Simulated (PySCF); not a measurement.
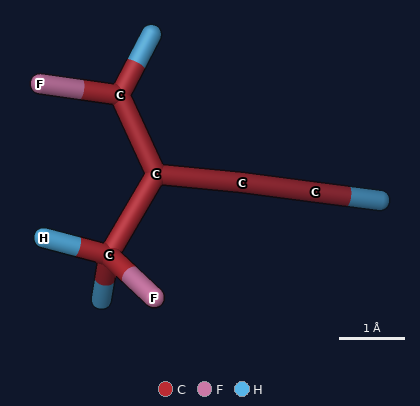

*The structure (stick view, seen at a tilt).*

Bond lengths as drawn: C–C 1.21 to 1.50 Å, C–F 1.32 to 1.37 Å and C–H 1.07 to 1.10 Å.

**Core-level calculation of C5H4F2**

The run: core-level calculation of C5H4F2. Method and program: delta-SCF UKS SCAN, pcX-2 on the ionised atom, pcseg-1 elsewhere, spin-free X2C (PySCF 2.14.0).

Figures and captions count atoms from 1; the log counts them from 0 in places.

The input:
```
{"job": {"kind": "xps"}, "charge": 0, "multiplicity": 1}
C      2.402818    -0.692330    -0.063061
C      1.271448    -0.255527    -0.088887
C     -0.072655     0.215807    -0.121384
C     -0.313873     1.534866    -0.182934
F     -1.543096     2.023982    -0.208663
C     -1.188240    -0.790806    -0.073167
F     -1.105966    -1.548528     1.064225
H      3.405320    -1.077410    -0.032988
H      0.461809     2.303972    -0.227802
H     -1.118682    -1.465332    -0.943683
H     -2.159687    -0.274376    -0.096985
```

The first line tells a small driver script what to run in PySCF; the rest is the geometry in Å.

Launched with:
```bash
OMP_NUM_THREADS=1 python <driver script> task.json out
```

The program's output:
```
ground state, core basis on atom 0 (C), 149 functions
  cycle   1  E = -392.48071466  |g| = 6.21e-01
  cycle   2  E = -392.34012080  |g| = 1.01e+00
  cycle   3  E = -392.54409979  |g| = 2.19e-01
  cycle   4  E = -392.55559279  |g| = 1.08e-01
  cycle   5  E = -392.55824945  |g| = 4.07e-02
  cycle   6  E = -392.55858038  |g| = 1.76e-02
  cycle   7  E = -392.55865447  |g| = 3.90e-03
  cycle   8  E = -392.55865665  |g| = 7.53e-04
  cycle   9  E = -392.55865776  |g| = 3.59e-04
  E(ground) = -392.56131022 Eh
hole in C 1s of atom 0
  cycle   1  E = -381.30235970  |g| = 1.50e+00
[... 133 cycles left out ...]
  cycle   3  E = -366.62073951  |g| = 9.77e-01
  cycle   4  E = -366.99479244  |g| = 5.54e-01
  cycle   5  E = -367.07093764  |g| = 3.75e-01
  cycle   6  E = -367.14018683  |g| = 1.07e-01
  cycle   7  E = -367.14428164  |g| = 6.11e-02
  cycle   8  E = -367.14659277  |g| = 8.94e-03
  cycle   9  E = -367.14661523  |g| = 6.03e-03
  cycle  10  E = -367.14662669  |g| = 1.48e-03
  cycle  11  E = -367.14662717  |g| = 5.59e-04
  cycle  12  E = -367.14662761  |g| = 3.08e-04
  E(ion) = -367.15623922 Eh   <S^2> = 0.7579   hole on atom = 1.000   binding energy = 692.479 eV
```

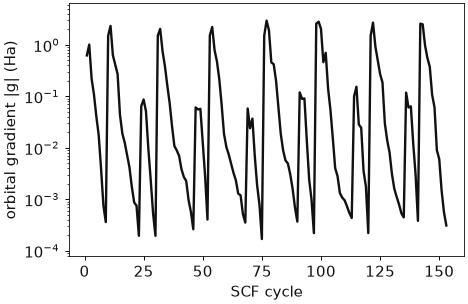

*Convergence of the self-consistent field: orbital gradient |g| against the SCF cycle.*

All cycles printed in the log are drawn one after another.

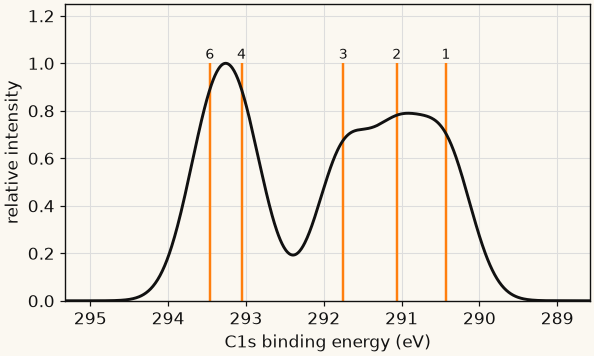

*C1s binding energies by ΔSCF of the atoms computed, labelled by atom number, with a Gaussian envelope of 0.8 eV full width.*

They run from 290.43 eV (atom 1) to 293.46 eV (atom 6).

Results in brief:

```csv
quantity,value
outcome,converged
hardware,"1 CPU thread, shared host"
wall time,59 s
peak memory,0.53 GiB
```

Remarks:

The core-hole state is spin-contaminated.

Hardware: one thread of Arm Neoverse V1. The machine was shared with other jobs.
